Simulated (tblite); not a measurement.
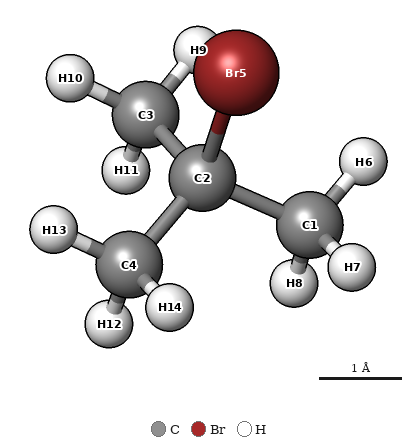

Fig. 1: The structure as given in the input (ball-and-stick view, seen at a tilt; atoms are numbered from 1 in the order of the input). Bond lengths as drawn: Br–C 1.99 Å, C–C 1.51 Å and C–H 1.09 to 1.10 Å.

## Run report: C$_{4}$H$_{9}$Br, polarizability calculation

System: C$_{4}$H$_{9}$Br.
Method: GFN2-xTB, R-SCC (tblite 0.8.0).

The geometry comes from this level: PBE0-D4/def2-TZVP.

## The input (script.py)
```python
"""GFN2-xTB finite-field polarizability"""
import json
import numpy as np
from tblite.interface import Calculator
from tblite.library import ffi
from tblite.interface import symbols_to_numbers

symbols = list(map(str, np.loadtxt("geom.xyz", skiprows=2, usecols=0, dtype=str, ndmin=1)))
numbers = np.array(symbols_to_numbers(symbols))
positions = np.loadtxt("geom.xyz", skiprows=2, usecols=(1, 2, 3), ndmin=2) / 0.529177210903

def dipole(field):
    calculator = Calculator("GFN2-xTB", numbers, positions, charge=0, uhf=0)
    calculator.set("verbosity", 0)
    calculator.set("accuracy", 0.01)
    calculator.add("electric-field", ffi.new("double[3]", list(field)))
    return calculator.singlepoint()

F = 0.001  # field step, atomic units
result = dipole([0.0, 0.0, 0.0])
alpha = np.array([(dipole(F * v).get('dipole') - dipole(-F * v).get('dipole')) / (2 * F) for v in np.eye(3)])
print(f"E = {result.get('energy'):.8f} Eh")
print("polarizability tensor (bohr^3)")
for row in alpha:
    print("".join(f"{v:12.4f}" for v in row))
w = np.linalg.eigvalsh((alpha + alpha.T) / 2)
print("principal values", np.round(w, 3), " isotropic %.3f" % w.mean())
out = {k: np.asarray(result.get(k)).tolist() for k in ("energy", "gradient", "charges", "dipole", "orbital-energies", "orbital-occupations")}
out.update(symbols=symbols, positions=(positions * 0.529177210903).tolist(), alpha=alpha.tolist())
json.dump(out, open("results.json", "w"))
```

## File geom.xyz
```
14

C     -1.356680     0.482690     0.194690
C      0.102880     0.264710    -0.144660
C      0.947240     0.081010     1.098860
C      0.287750    -0.876580    -1.122560
Br     0.745840     1.918160    -1.048270
H     -1.484470     1.332790     0.865950
H     -1.950270     0.657140    -0.703530
H     -1.743500    -0.411870     0.694600
H      0.841630     0.927930     1.777940
H      2.002440    -0.033230     0.847680
H      0.618160    -0.823100     1.622370
H     -0.056560    -1.805400    -0.655090
H      1.336750    -0.998440    -1.395170
H     -0.291190    -0.715860    -2.032830
```

Launch command:
```bash
python script.py
```

## Log
```
E = -17.24829575 Eh
polarizability tensor (bohr^3)
     70.5546      6.9874     -3.8186
      6.9881     85.8072     -9.8212
     -3.8186     -9.8206     73.2046
principal values [67.837 67.838 93.892]  isotropic 76.522
```

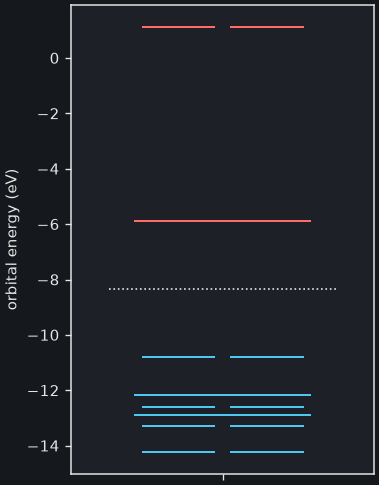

Fig. 2: Orbital energies near the frontier; the dotted line parts filled from empty levels, and levels within 0.02 eV of each other stand side by side. Highest filled −10.79 eV, lowest empty −5.87 eV, 4.92 eV apart.

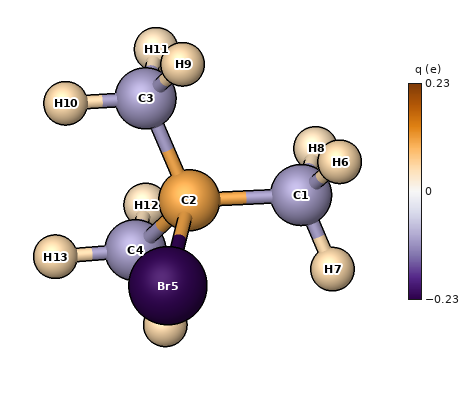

Fig. 3: Mulliken charges, as the colour of each atom (ball-and-stick view, seen at a tilt; atoms are numbered from 1 in the order of the input). By element: C −0.10 to +0.11, Br −0.22 and H +0.04 to +0.05 e.

## Summary

```json
{"quantity": "outcome", "value": "converged"}
{"quantity": "total energy", "value": "−17.248296 hartree"}
{"quantity": "basis functions", "value": "34"}
{"quantity": "largest force", "value": "0.305 eV/Å"}
{"quantity": "HOMO", "value": "−10.79 eV"}
{"quantity": "LUMO", "value": "−5.87 eV"}
{"quantity": "dipole moment", "value": "4.22 D"}
{"quantity": "hardware", "value": "1 thread of Arm Neoverse V2, 24 GiB of memory available, shared host"}
{"quantity": "peak memory", "value": "0.071 GiB"}
```

The tblite run behind this (14 atoms in its input) took 0.14 s of wall time on one thread of Arm Neoverse V2. The machine was shared with other jobs.
